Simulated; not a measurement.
# AlGaAs₂: crystal structure

AlGaAs₂ (space group P4̄m2, No. 115); a = 4.015 Å and c = 5.661 Å. Cell and atoms were relaxed with r²SCAN.

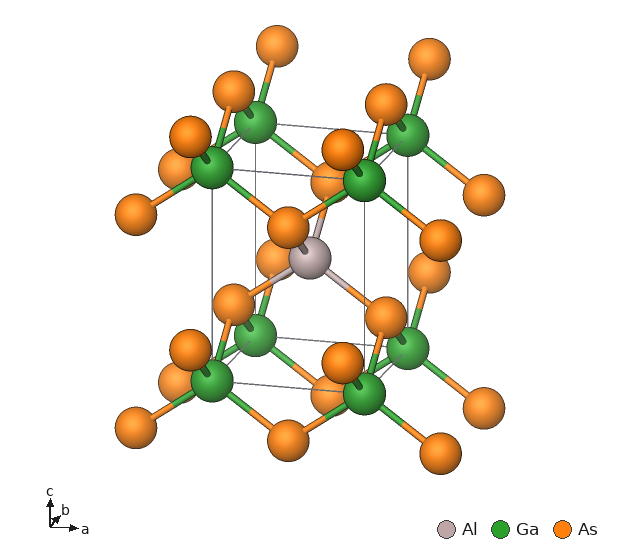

The frame is the conventional cell. Atoms beyond the cell are drawn where they complete the neighbours of those inside.

**By how many As atoms is Al surrounded, and in which shape?** Four As, at the corners of a regular tetrahedron, 2.45 Å away.

**How many As atoms surround each Ga, and how are they arranged?** Four As, at the corners of a regular tetrahedron, 2.46 Å away.

This arrangement was built for the calculation; it isn't taken from a measured crystal.

Run time: 21 s on 4 threads of Intel Xeon at 2.50GHz (Skylake/Cascade Lake), shared host (cell relaxation, r2SCAN, AlGaAs2, 4 atoms, k-mesh 6×6×4, cutoff 500 eV).
